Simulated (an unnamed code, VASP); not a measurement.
# Cross-check of Mo (Mo(110)) between VASP and the unnamed code

Aim: how closely do two programs agree when they are given the same cell, functional and k mesh?

Calculated with the unnamed code; plane waves, with VASP 6.6.1 beside it; band structure at PBE.

In doubt: too few empty bands were carried, so the values of those runs are not to be relied on.

## Step 1: Set-up

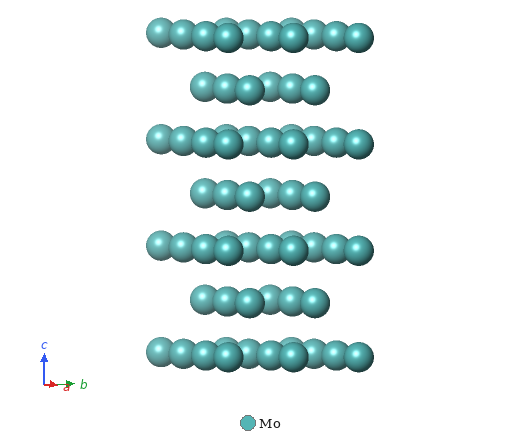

The starting structure, seen from the side, with the c axis up (molybdenum teal). 3×2×1 cells are drawn. Some periodic images of atoms are drawn too.

The cell holds 7 atoms: 7 Mo. Cell: a = 2.728 Å, b = 2.728 Å, c = 31.364 Å, α = 90.0°, β = 90.0°, γ = 70.5°. Vacuum lies along c.

As a file:

```xyz
7
Lattice="2.2274 -1.5750 0.0000 2.2274 1.5750 0.0000 0.0000 0.0000 31.3643" Properties=species:S:1:pos:R:3
Mo    0.0000    0.0000    9.0000
Mo    2.2274    0.0000   11.2274
Mo    0.0000    0.0000   13.4548
Mo    2.2274    0.0000   15.6822
Mo    0.0000    0.0000   17.9095
Mo    2.2274    0.0000   20.1369
Mo    0.0000    0.0000   22.3643
```

## Step 2: VASP: band structure, PBE

The same path points are solved in both programs, so levels can be compared one by one.

Lines of VASP's logs that name or quote its potential files are left out.

Contents of INCAR:

```
SYSTEM = Mo
PREC = Normal
ENCUT = 300
EDIFF = 1E-06
NELM = 120
ISMEAR = -1
SIGMA = 0.1
LREAL = .FALSE.
ALGO = Fast
GGA = PE
NBANDS = 39
LASPH = .TRUE.
LORBIT = 11
LWAVE = .FALSE.
LCHARG = .TRUE.
IDIPOL = 3
LDIPOL = .TRUE.
DIPOL = 0.5 0.5 0.5
LVHAR = .TRUE.
LVACPOTAV = .TRUE.
LELF = .TRUE.
NEDOS = 1500
```

Contents of POSCAR:

```
Mo
1.0
    2.2273863607     -1.5750000000      0.0000000000
    2.2273863607      1.5750000000      0.0000000000
    0.0000000000      0.0000000000     31.3643181644
Mo
7
Direct
    0.0000000000      0.0000000000      0.2869502838
    0.5000000000      0.5000000000      0.3579668559
    0.0000000000      0.0000000000      0.4289834279
    0.5000000000      0.5000000000      0.5000000000
    0.0000000000      0.0000000000      0.5710165721
    0.5000000000      0.5000000000      0.6420331441
    0.0000000000      0.0000000000      0.7130497162
```

Contents of KPOINTS:

```
Automatic mesh
0
Gamma
16 16 1
0 0 0
```

Contents of KPOINTS_OPT:

```
Line mode
14
Line-mode
Reciprocal
  0.00000000   0.00000000   0.00000000 GAMMA
  0.37500000  -0.37500000   0.00000000 X

  0.37500000  -0.37500000   0.00000000 X
  0.62500000   0.37500000   0.00000000 A1

  0.62500000   0.37500000   0.00000000 A1
  0.50000000   0.50000000   0.00000000 Y

  0.50000000   0.50000000   0.00000000 Y
  0.00000000   0.00000000   0.00000000 GAMMA
```

Potentials, in the order of the species: Mo (PBE family, release 64).

Started as:

```sh
> mpirun -np 2 vasp_std
```

Numbers of over 12 decimals in the logs are rounded to 6 here.

Log:

```text
[banner, memory and clock lines left out]
running    2 mpi-ranks, on    1 nodes
 distrk:  each k-point on    2 cores,    1 groups
 distr:  one band on    1 cores,    2 groups

 POSCAR found type information on POSCAR Mo
 POSCAR found :  1 types and       7 ions
 LDA part: xc-table for (Slater+PW92), standard interpolation
|                                                                             |
|           W    W    AA    RRRRR   N    N  II  N    N   GGGG   !!!           |
|           W    W   A  A   R    R  NN   N  II  NN   N  G    G  !!!           |
|           W    W  A    A  R    R  N N  N  II  N N  N  G       !!!           |
|           W WW W  AAAAAA  RRRRR   N  N N  II  N  N N  G  GGG   !            |
|           WW  WW  A    A  R   R   N   NN  II  N   NN  G    G                |
|           W    W  A    A  R    R  N    N  II  N    N   GGGG   !!!           |
|                                                                             |
|     The number of bands has been changed from the values supplied in        |
|     The orbitals not found in the WAVECAR file will be initialized with     |
|     random numbers, which is usually adequate. For correlated               |
|     calculations, however, you should redo the groundstate calculation.     |
|     I found NBANDS = 39. Now, NBANDS = 40.                                  |
|                                                                             |

 POSCAR, INCAR and KPOINTS ok, starting setup
 FFT: planning ... GRIDC
 FFT: planning ... GRID_SOFT
 FFT: planning ... GRID
 WAVECAR not read
 entering main loop
       N       E                     dE             d eps       ncg     rms          rms(c)
DAV:   1     0.115353995562E+03    0.11535E+03   -0.12401E+04  5888   0.556E+02
DAV:   2    -0.686577705794E+02   -0.18401E+03   -0.16650E+03  7520   0.162E+02
DAV:   3    -0.796110704194E+02   -0.10953E+02   -0.10144E+02  7496   0.356E+01
DAV:   4    -0.799480290567E+02   -0.33696E+00   -0.33171E+00  7064   0.650E+00
DAV:   5    -0.799574199150E+02   -0.93909E-02   -0.93617E-02  7872   0.968E-01    0.368E+01
RMM:   6    -0.920721787025E+02   -0.12115E+02   -0.15373E+01  6933   0.112E+01    0.259E+01
RMM:   7    -0.175086753898E+03   -0.83015E+02   -0.43950E+01  9050   0.153E+01    0.518E+01
RMM:   8    -0.101638581556E+03    0.73448E+02   -0.25708E+01  7410   0.130E+01    0.258E+01
RMM:   9    -0.769340811279E+02    0.24705E+02   -0.11789E+01  6627   0.993E+00    0.985E+00
RMM:  10    -0.747066472749E+02    0.22274E+01   -0.18900E+00  6242   0.473E+00    0.585E+00
RMM:  11    -0.746551013651E+02    0.51546E-01   -0.37076E-01  7078   0.179E+00    0.544E+00
RMM:  12    -0.746112738774E+02    0.43827E-01   -0.73121E-02  7400   0.782E-01    0.512E+00
RMM:  13    -0.743809416276E+02    0.23033E+00   -0.14991E-01  6846   0.127E+00    0.358E+00
RMM:  14    -0.742816528021E+02    0.99289E-01   -0.71572E-02  6356   0.875E-01    0.268E+00
[...]
RMM:  24    -0.741703165584E+02   -0.20217E-04   -0.74065E-06  6326   0.723E-03    0.129E-02
RMM:  25    -0.741703217072E+02   -0.51488E-05   -0.15376E-06  4531   0.325E-03    0.503E-03
RMM:  26    -0.741703241813E+02   -0.24741E-05   -0.53955E-07  3880   0.185E-03    0.280E-03
RMM:  27    -0.741703279320E+02   -0.37507E-05   -0.60914E-07  4205   0.174E-03    0.998E-04
RMM:  28    -0.741703295463E+02   -0.16143E-05   -0.10886E-07  2522   0.883E-04    0.139E-03
RMM:  29    -0.741703310512E+02   -0.15049E-05   -0.71720E-08  2534   0.939E-04    0.884E-04
RMM:  30    -0.741703320647E+02   -0.10134E-05   -0.34776E-08  1798   0.660E-04    0.886E-04
RMM:  31    -0.741703326068E+02   -0.54214E-06   -0.22337E-08  1255   0.575E-04
|                                                                             |
|           W    W    AA    RRRRR   N    N  II  N    N   GGGG   !!!           |
|           W    W   A  A   R    R  NN   N  II  NN   N  G    G  !!!           |
|           W    W  A    A  R    R  N N  N  II  N N  N  G       !!!           |
|           W WW W  AAAAAA  RRRRR   N  N N  II  N  N N  G  GGG   !            |
|           WW  WW  A    A  R   R   N   NN  II  N   NN  G    G                |
|           W    W  A    A  R    R  N    N  II  N    N   GGGG   !!!           |
|                                                                             |
|     Did not find any points to average over, which means that no vacuum     |
|     field-free region was found. Please increase the size of  your cell     |
|     in the dimension of the dipole correction to obtain accurate            |
|     workfunction values.                                                    |
|                                                                             |

   1 F= -.74170333E+02 E0= -.74081125E+02  d E =-.178416E+00
 Start KPOINTS_OPT (optional k-point list driver)
k-point batch [1-56\56]
       N       E                     dE             ncg
DAV:   1     0.713581292171E+04   -0.53263E+05     4552
DAV:   2    -0.294821249253E+04   -0.10084E+05     5808
DAV:   3    -0.355297079778E+04   -0.60476E+03     5872
DAV:   4    -0.356974714818E+04   -0.16776E+02     5504
DAV:   5    -0.357023112122E+04   -0.48397E+00     5912
DAV:   6    -0.357024230051E+04   -0.11179E-01     5824
DAV:   7    -0.357024260319E+04   -0.30268E-03     5912
DAV:   8    -0.357024261074E+04   -0.75425E-05     4400
DAV:   9    -0.357024261114E+04   -0.40520E-06     3816
```

OUTCAR, selected parts (step 2):

```text
ion  position               nearest neighbor table
   1  0.000  0.000  0.287-   2 2.73   2 2.73   2 3.15   2 3.15
   2  0.500  0.500  0.358-   3 2.73   3 2.73   1 2.73   1 2.73   3 3.15   3 3.15   1 3.15   1 3.15

  LATTYP: Found a base centered orthorhombic cell.
 ALAT       =     3.1500000000
 B/A-ratio  =     1.4142135623
 C/A-ratio  =     9.9569264014

 Subroutine GETGRP returns: Found  8 space group operations
 (whereof  8 operations were pure point group operations)

The static configuration has the point symmetry D_2h.

 Found     73 irreducible k-points:

   k-points           NKPTS =     73   k-points in BZ     NKDIM =     73   number of bands    NBANDS=     40

   dimension x,y,z NGX =    12 NGY =   12 NGZ =  140
   dimension x,y,z NGXF=    24 NGYF=   24 NGZF=  280

   ENCUT  =  300.0 eV  22.05 Ry    4.70 a.u.   3.85  3.85 44.29*2*pi/ulx,y,z

   NELECT =      42.0000    total number of electrons

 k-points in reciprocal lattice and weights: Automatic mesh
   0.00000000  0.00000000  0.00000000       0.004
   0.06250000  0.00000000  0.00000000       0.016
   0.12500000  0.00000000  0.00000000       0.016
   0.18750000  0.00000000  0.00000000       0.016
   0.25000000  0.00000000  0.00000000       0.016
   0.31250000  0.00000000  0.00000000       0.016
   0.37500000  0.00000000  0.00000000       0.016
   0.43750000  0.00000000  0.00000000       0.016
   0.50000000  0.00000000  0.00000000       0.008
[...]
-0.43750000  0.43750000  0.00000000       0.008
   0.50000000  0.50000000  0.00000000       0.004

 dipolmoment           0.000000      0.000000     -0.000000 electrons x Angstroem

 average (electrostatic) potential at core
       1 -42.3728       2 -42.5667       3 -42.4958       4 -42.5107       5 -42.4958
       6 -42.5667       7 -42.3728

 E-fermi :   1.1071

 k-point     1 :       0.0000    0.0000    0.0000
  band No.  band energies     occupation
    ...
     18      -0.2849      2.00000
     19      -0.1033      1.99999
     20       0.0601      1.99994
     21       0.4288      1.99774
     22       0.9394      1.68512
     23       1.2860      0.28649
     24       1.7945      0.00207
     25       2.2034      0.00003
     26       2.2479      0.00002
     27       2.3716      0.00001
    ...

 k-point     2 :       0.0625    0.0000    0.0000
  band No.  band energies     occupation
    ...
     18      -0.2221      2.00000
     19      -0.1044      1.99999
     20       0.0079      1.99997
     21       0.5771      1.99007
     22       0.7091      1.96332
     23       1.4487      0.06358
     24       1.4837      0.04525
     25       1.9459      0.00045
     26       2.0988      0.00010
     27       2.1585      0.00005
    ...

 k-point     3 :       0.1250    0.0000    0.0000
  band No.  band energies     occupation
    ...
     20       0.1369      1.99988
     21       0.4038      1.99824
     22       0.7400      1.95035
     23       1.0881      1.09454
     24       1.1468      0.80414
     25       1.8472      0.00122
     26       1.9654      0.00037
     27       2.0182      0.00022
     28       2.2128      0.00003
     29       2.2653      0.00002
    ...

  Total       -5.2836945     -4.6679790     -3.2730742      0.0000000      0.0000000      0.0000000
  in kB      -38.4685949    -33.9858016    -23.8300240      0.0000000      0.0000000      0.0000000
  external PRESSURE =     -32.0948068 kB  Pullay stress =       0.0000000 kB

  energy-cutoff  :      300.00
  volume of cell :      220.06
      direct lattice vectors                 reciprocal lattice vectors
     2.227386361 -1.575000000  0.000000000     0.224478343 -0.317460317  0.000000000
     2.227386361  1.575000000  0.000000000     0.224478343  0.317460317  0.000000000
     0.000000000  0.000000000 31.364318164     0.000000000  0.000000000  0.031883365

 POSITION                                       TOTAL-FORCE (eV/Angst)
 -----------------------------------------------------------------------------------
      0.00000      0.00000      9.00000         0.000000      0.000000      0.646825
      2.22739      0.00000     11.22739         0.000000      0.000000     -0.639079
      0.00000      0.00000     13.45477        -0.000000      0.000000     -0.013734
      2.22739      0.00000     15.68216        -0.000000      0.000000      0.000000
      0.00000      0.00000     17.90955        -0.000000      0.000000      0.013734
      2.22739      0.00000     20.13693         0.000000      0.000000      0.639079
      0.00000      0.00000     22.36432         0.000000      0.000000     -0.646825
 -----------------------------------------------------------------------------------
    total drift:                                0.000000      0.000000     -0.000000

  FREE ENERGIE OF THE ION-ELECTRON SYSTEM (eV)
  ---------------------------------------------------
  free  energy   TOTEN  =       -74.1703326068 eV

  energy  without entropy=      -73.9919166605  energy(sigma->0) =      -74.08112463

 vacuum level on the upper side and lower side of the slab         5.783         5.783

 total charge
# of ion       s       p       d       tot
------------------------------------------
    1        0.499   0.394   4.279   5.172
    2        0.521   0.551   4.343   5.415
    3        0.522   0.558   4.348   5.427
    4        0.523   0.563   4.336   5.423
    5        0.522   0.558   4.348   5.427
    6        0.521   0.551   4.343   5.415
    7        0.499   0.394   4.279   5.172
--------------------------------------------------
tot          3.606   3.569  30.276  37.452

[... 3 further parts left out ...]
```

[end of part 1 of 2]

[Lines on the potential files, build, host, timing and source positions are cut from VASP's logs without a mark.]

[Logs are printed without paths, hosts, clocks, repeated set-up lines and the standing remarks that a program may print on its own settings, such as how far it seeks lower states.]

[Hosts, paths, dates, database ids (printed as entryN), source tags and the programs' standing remarks are cut or masked in the printed files.]
